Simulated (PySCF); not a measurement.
C8H14OSi

```xyz
24

O     3.8834    0.6591   -1.2485
C     3.0313    1.1369   -0.5540
C     1.9646    0.3810    0.1845
C     2.0898   -1.1376    0.0399
Si    0.3404   -1.8193    0.3568
C    -0.4715   -0.0824    0.3387
C    -1.8052    0.0054   -0.3568
C    -2.7681    1.1021   -0.0091
C    -3.0619   -0.3118    0.3941
C     0.5813    0.8069   -0.3341
H     2.9547    2.2373   -0.4237
H     2.0298    0.6663    1.2414
H     2.4305   -1.3646   -0.9713
H     2.8511   -1.5247    0.7144
H     0.1940   -2.4827    1.6548
H    -0.1479   -2.6766   -0.7236
H    -0.6037    0.2677    1.3677
H    -1.7731   -0.2989   -1.3967
H    -2.4844    1.8005    0.7639
H    -3.3594    1.5463   -0.7953
H    -3.8532   -0.8376   -0.1176
H    -2.9759   -0.5712    1.4385
H     0.3954    1.8657   -0.1412
H     0.5465    0.6521   -1.4153
```

Geometry: GFN2-xTB.

All numbers below come from PBE0/pcSseg-1, SCF density, gas phase, non-relativistic (PySCF 2.14.0).

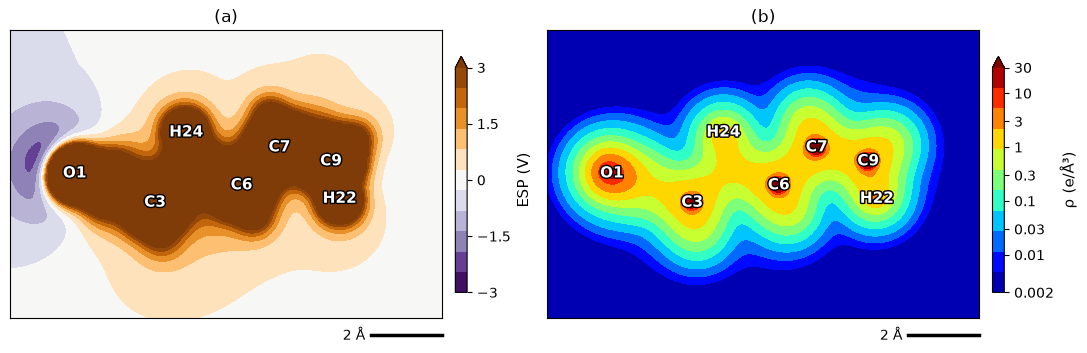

Figure 1. (a) electrostatic potential; (b) total electron density on the plane of atoms C7, C9 and H22.

What does the map show?

Answer. Atoms in the plane: O, C and H. C–C (1.50 Å): the density is about 1.6 e/Å³ at the midpoint. C–H (1.08 Å): ρ at the midpoint is about 2 e/Å³. In this plane, outside the dense part of the molecule, the potential is most negative (−2.1 V) near O1.

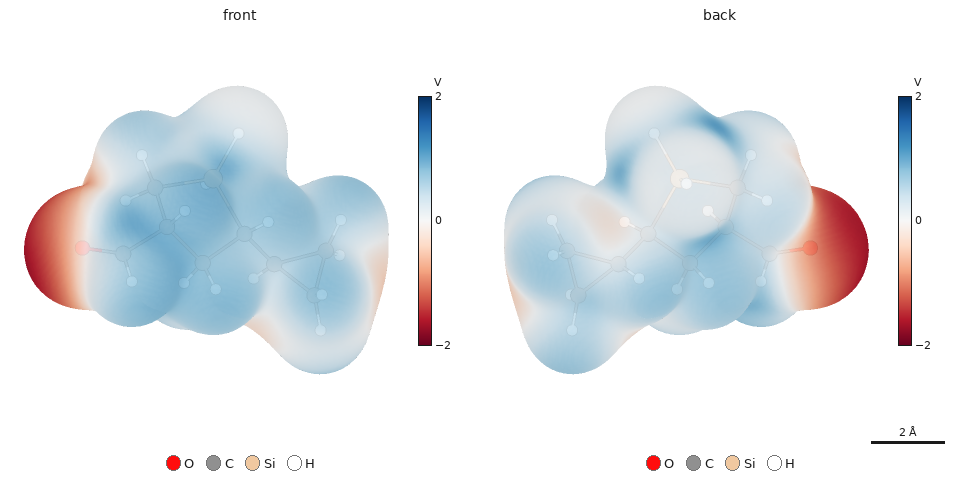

Figure 2. The electrostatic potential painted on the density surface at 0.002 e/bohr³, seen from the front and from behind; the colour scale runs from red (negative) to blue (positive).

Which sites attract a positive test charge, and which a negative one?

Answer. A positive charge is drawn to the negative regions and a negative charge to the positive ones. The most negative region (about −1.7 V, or −39 kcal/mol for a unit charge) lies over O1, the most positive (about +1.0 V, or +23 kcal/mol for a unit charge) over C2, Si5 and H12. O1 is a likely acceptor of a hydrogen bond.

How polar is the molecule by this calculation?

Answer. Its dipole moment is 2.71 D.

Run time: the PBE0/pcSseg-1 NMR shielding run behind this (24 atoms in its input) took 71 s (wall time) on one thread of Arm Neoverse V2, with a peak memory of 1.2 GiB. The host was shared with other jobs.
